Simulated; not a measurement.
A series of calculations on CH$_{6}$B$_{2}$Si

## 1. Relaxation

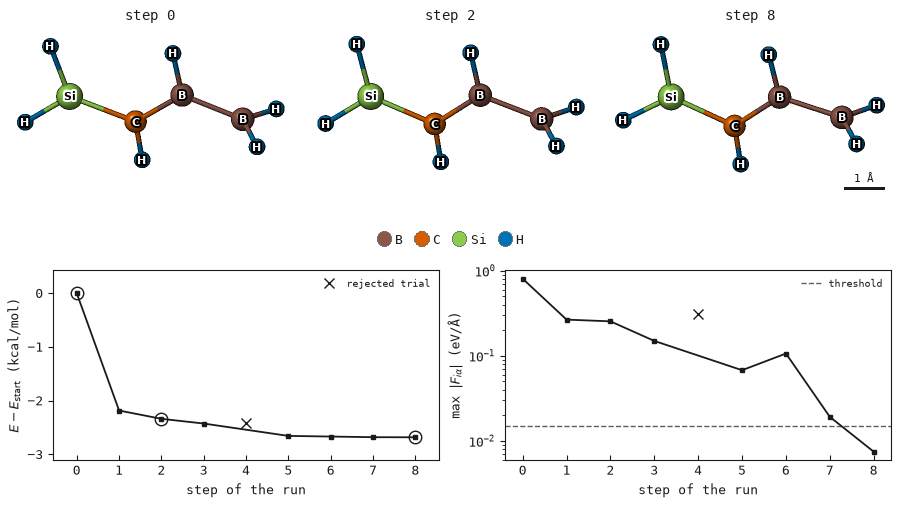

Frames of a relaxation of CH6B2Si, marked on the history of the run. The picture is a ball-and-stick view, seen at a tilt.

The run was meant to prepare an end point of a later path (torsion) calculation, from a guessed geometry; whether the relaxed structure still is that end point isn't judged here.

Computed with an electronic-structure code, RKS PBE0-D4/6-31G. Set-up: no spin polarisation; force threshold 0.015 eV/Å; at most 40 steps.

> Describe the path.

The largest move after the best rigid fit is that of an H atom, 0.29 Å. Largest moves by element: H 0.29 Å, C 0.14 Å, B 0.10 Å, Si 0.04 Å. Among the contacts that change: H–Si 1.466 → 1.500 Å, B–H 1.177 → 1.205 Å, C–Si 1.774 → 1.747 Å, B–B 1.638 → 1.652 Å. Among the angles between lasting bonds that change: B–C–Si 126.4° → 119.1°, H–Si–H 108.5° → 114.2°, C–Si–H 125.6° → 120.6°. After 7 accepted moves (8 points after the start) the energy has fallen by 2.68 kcal/mol. Largest force component: 0.81 eV/Å at the start, 0.0075 eV/Å at the end. The line search rejected the trial step at point 4 of the run, counted from 0. Cost: 24 s on 1 thread of Arm Neoverse V1 (shared host), peak memory 0.13 GiB. From step 0 to 2: an H atom moves most (0.18 Å), energy −2.34 kcal/mol. From step 2 to 8: an H atom moves most (0.11 Å), energy −0.34 kcal/mol.

## 2. Relaxation

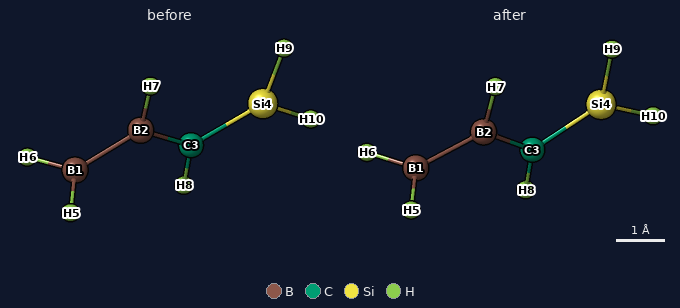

The structure of CH6B2Si before (left) and after (right) a relaxation, at one scale.

A ball-and-stick model, seen from a free direction.

The run was meant to prepare an end point of a later path (torsion) calculation, from a guessed geometry; whether the relaxed structure still is that end point isn't judged here.

Computed with RKS PBE0-D4/6-31G.

Input file:
```yaml
crystal:
  periodic: [false, false, false]
  atoms:
    - { symbol: B, position_ang: [-1.30667, 1.54843, -0.99283] }
    - { symbol: B, position_ang: [-0.58244, 0.56908, 0.10226] }
    - { symbol: C, position_ang: [0.50237, -0.44906, -0.21786] }
    - { symbol: Si, position_ang: [1.3019, -1.53356, 0.93616] }
    - { symbol: H, position_ang: [-2.29739, 1.25464, -1.55627] }
    - { symbol: H, position_ang: [-0.91377, 2.62953, -1.24691] }
    - { symbol: H, position_ang: [-0.91578, 0.64471, 1.23899] }
    - { symbol: H, position_ang: [0.83917, -0.55147, -1.24862] }
    - { symbol: H, position_ang: [1.04041, -1.59991, 2.37698] }
    - { symbol: H, position_ang: [2.33529, -2.51191, 0.60642] }
basis:
  gaussian: { orbitals: "6-31G" }
hamiltonian:
  xc: pbe0
  dispersion: d4
relax:
  f_tol: 0.015
  max_steps: 40
```

Run as
```bash
dft run input.yaml --threads 1 --pin off --max-ram 2048MiB --backend cpu --events-out ev --progress --plain --runs-dir out
```

Describe what moved and what it gained.

Answer. The energy falls by 11.3 kJ/mol in 9 geometry steps. The largest force component goes from 0.86 to 0.012 eV/Å. The atom that moves furthest after the best rigid fit is H9 (0.30 Å). By element the largest moves are H 0.30 Å, C 0.14 Å, B 0.10 Å, Si 0.04 Å. Near-neighbour distances that change, for instance: Si4–H10 1.461 → 1.500 Å, Si4–H9 1.466 → 1.494 Å, B1–H5 1.177 → 1.205 Å, B2–H7 1.187 → 1.214 Å. Among the angles between lasting bonds that change: B2–C3–Si4 126.4° → 119.0°, H9–Si4–H10 108.5° → 114.2°, C3–Si4–H9 125.9° → 120.5°.

## 3. Path

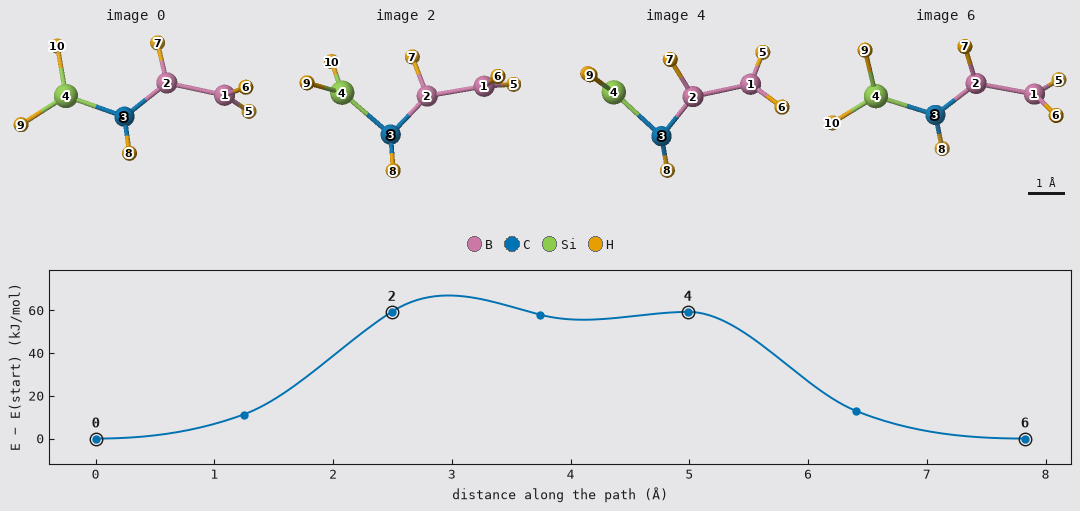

A nudged-elastic-band calculation for CH₆B₂Si. Images are numbered from 0 (start) to 6 (end). A ball-and-stick model, seen from a free direction.

These are results of RKS PBE0-D4/6-31G, not measurements. Run with 5 movable images; climbing image; force threshold 0.05 eV/Å; iteration limit 60; starting path through a guess of the saddle point.

Describe the mechanism and the energy profile.

Answer. The path has more than one stage, and so few images may leave a stage unresolved. No bond forms or breaks between the ends. Bond angles that change up to the highest image, for instance: B2–C3–Si4 119.1° → 86.2°, Si4–C3–H8 118.7° → 134.9°. The barrier is about 59.3 kJ/mol in both directions, with image 4 at the top; the ends have the same energy. The band converged in 30 iterations. The largest component of the band force went from 16 to 0.036 eV/Å. The climbing image converged on the top of the path. Its vibrational analysis gives one imaginary mode (391i cm⁻¹), as a transition state must have.
